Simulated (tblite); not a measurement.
## Run report: BSi$_{2}$NH$_{7}$ (charge +1), property calculation

BSi$_{2}$NH$_{7}$, charge +1, computed with IPEA1-xTB, U-SCC (tblite 0.8.0).

The geometry is that of the parent species in another charge or spin state. The geometry: force field.

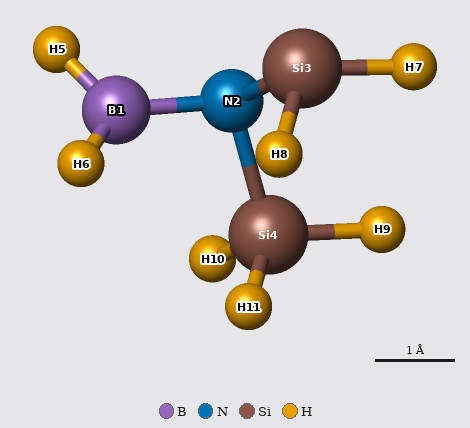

*The input geometry (ball-and-stick view, seen at a tilt; atoms are numbered from 1 in the order of the input).*

### Input (script.py)
```python
# IPEA1-xTB solvation energies
import json
import numpy as np
from tblite.interface import Calculator

symbols = ["B", "N", "Si", "Si", "H", "H", "H", "H", "H", "H", "H"]
numbers = np.array([5, 7, 14, 14, 1, 1, 1, 1, 1, 1, 1])
positions = np.array([  # bohr
    [-0.150233, 2.903186, 1.050121],
    [-1.345863, 0.348277, 0.644397],
    [-2.235735, 0.049511, -2.649018],
    [1.244196, -1.879711, 1.300887],
    [-1.179945, 4.359598, 2.468927],
    [1.550709, 3.701973, -0.126423],
    [-3.222172, -2.461179, -3.070805],
    [0.140407, 0.429157, -4.244892],
    [0.145698, -4.439723, 0.965083],
    [1.898986, -1.661636, 4.006408],
    [3.277730, -1.456790, -0.305947],
])

def energy(solvent=None):
    tb = Calculator("IPEA1-xTB", numbers, positions, charge=1, uhf=0)
    tb.set("verbosity", 0)
    tb.add("spin-polarization", 1.0)
    if solvent:
        tb.add("gbsa-solvation", solvent)
    return tb.singlepoint()

wfn = energy()
solvents = ["cs2", "ether", "acetonitrile", "water"]
runs = [energy(s) for s in solvents]
print(f"gas phase: E = {wfn.get('energy'):.8f} Eh, dipole {np.linalg.norm(wfn.get('dipole')) * 2.541746:.3f} D")
print("solvent          dG(solv)/kcal/mol   dipole/D")
for s, x in zip(solvents, runs):
    print(f"{s:<14} {(x.get('energy') - wfn.get('energy')) * 627.5095:12.4f} {np.linalg.norm(x.get('dipole')) * 2.541746:12.3f}")
out = {k: np.asarray(wfn.get(k)).tolist() for k in ("energy", "gradient", "charges", "dipole", "orbital-energies", "orbital-occupations")}
out.update(symbols=symbols, positions=(positions * 0.529177210903).tolist(), state_energies=[float(x.get("energy")) for x in runs], state_dipoles=[float(np.linalg.norm(x.get("dipole"))) for x in runs])
json.dump(out, open("results.json", "w"))
```

Command:
```bash
python script.py
```

### Output
```
gas phase: E = -12.70454524 Eh, dipole 8.567 D
solvent          dG(solv)/kcal/mol   dipole/D
cs2                -36.9186        9.022
ether              -44.8542        8.930
acetonitrile       -51.2490        9.051
water              -47.3147        9.010
```

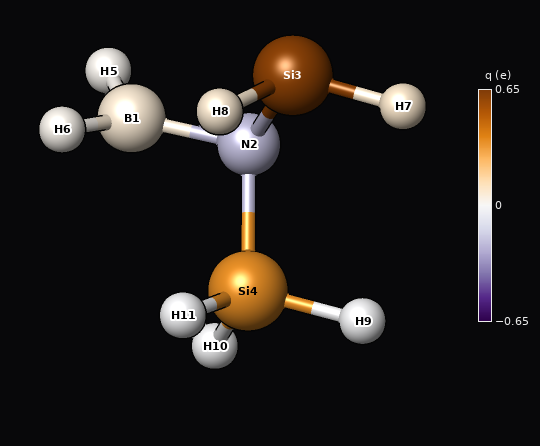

*Mulliken charges, as the colour of each atom (ball-and-stick view, seen at a tilt; atoms are numbered from 1 in the order of the input).*

By element: B +0.07, N −0.21, Si +0.36 to +0.62 and H −0.01 to +0.08 e.

### Summary

```csv
quantity,value
outcome,converged
total energy,−12.704545 hartree
basis functions,42
largest force,3.873 eV/Å
HOMO,−16.03 eV
LUMO,−14.07 eV
hardware,"1 thread of Intel Xeon (Granite Rapids), 192 GiB of memory available, shared host"
peak memory,0.11 GiB
```

Settings noted for this run: solvent; solvent_model; spinpol.

Run time: the tblite run behind this (11 atoms in its input) needed 0.18 s of wall time on one thread of Intel Xeon 6975P-C (Granite Rapids). The machine was shared with other jobs, which can slow a run.
